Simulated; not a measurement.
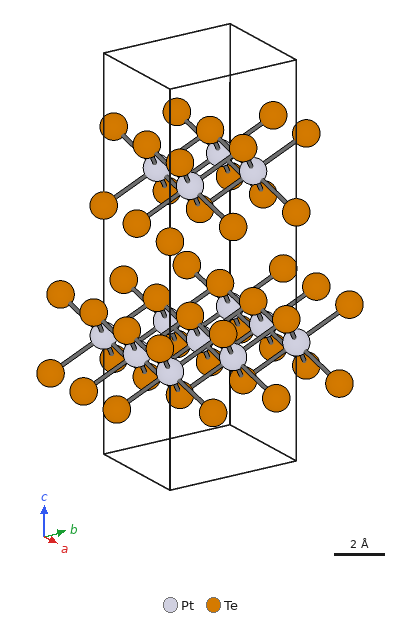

**Figure 1.** The input geometry (ball-and-stick view of the 2 × 2 repeat of the cell, with the vacuum cut short, seen slightly off an axis; bonded neighbours outside the cell are drawn too). An atom can appear more than once, as a periodic image. Near neighbours in the periodic cell (some may lie outside the picture): Pt has 6 Te at 2.69 Å; Te has 3 Pt at 2.69 Å.

PtTe$_{2}$: single-point calculation

- system: PtTe$_{2}$ (slab, 6 atoms in the cell)
- method: DFT, PBE, dispersion d3bj, plane waves, PAW, PAW set soft_1

## Input file
```yaml
crystal:
  lattice:
    - [3.9737191143, 0.0, 0.0]
    - [-1.9868595571, 3.4413417005, 0.0]
    - [0.0, 0.0, 23.1325103488]
  atoms:
    - { symbol: Pt, position: [0.0, 0.0, 0.2554036505], spin: 2.0 }
    - { symbol: Te, position: [0.3333333333, 0.6666666667, 0.3162758846] }
    - { symbol: Te, position: [0.6666666667, 0.3333333333, 0.1945314163] }
    - { symbol: Pt, position: [0.3333333333, 0.6666666667, 0.5492003492] }
    - { symbol: Te, position: [0.6666666667, 1.3333333333, 0.6100725834] }
    - { symbol: Te, position: [1.0, 1.0, 0.488328115] }
basis:
  ecutwfc: 420
kpoints:
  mp_grid: { grid: [9, 9, 1] }
hamiltonian:
  xc: pbe
  pseudopotentials: { kind: paw, paw: { folder: soft_1 } }
  dispersion: d3bj
scf:
  occupations: { method: gaussian, width: 0.05 }
  max_iter: 60
output:
  forces: true
  eigenvalues: true
efield:
  axis: 3
  dipole_correction: true
  ramp_width: 0.04
```

Machine: 2 threads of Arm Neoverse N1, 98 GiB of memory available, shared host.

Run as:
```bash
dft run input.yaml --threads 2 --pin off --max-ram 6144MiB --backend cpu --events-out ev --progress --plain --runs-dir out
```

## What the program printed
```
Error: inconsistent input (magnetization.spin_polarized): false but per-atom `spin:`, `per_species`, `initial_magnetization`, `magnetic_field`, or `spin_locking` is set
```

## What the run reported

```csv
quantity,value
outcome,refused by the program
```

This input holds a deliberate fault: a moment without spin polarisation (`magnetization` and `crystal.atoms[0].spin`). The program refused the input: “inconsistent input (magnetization.spin_polarized): false but per-atom `spin:`, `per_species`, `initial_magnetization`, `magnetic_field`, or `spin_locking` is set”

The run behind this (6 atoms in its input) lasted 0.04 s of wall time on 2 threads of Arm Neoverse N1. The machine was shared, so the time is rough. The program was a development build.
